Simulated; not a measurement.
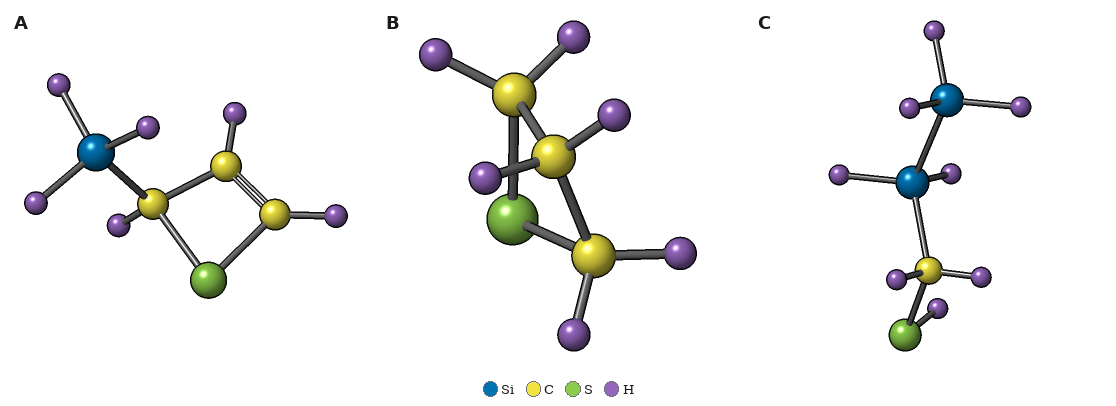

(Drawn from a calculation with the program.)

Question: Match each picture to its SMILES.
(1) [SiH3][SiH2]CS
(2) C1CSC1
(3) [SiH3][C@H]1C=CS1

Answer: A is (3), B is (2), C is (1).

Timing: 3 timed runs behind this (inputs of 10 to 12 atoms) needed 6 to 31 s of wall time each, on 4 threads of Arm Neoverse V1 or Intel Xeon Platinum 8581C. The hosts were shared, so the times are rough. The program was a development build.
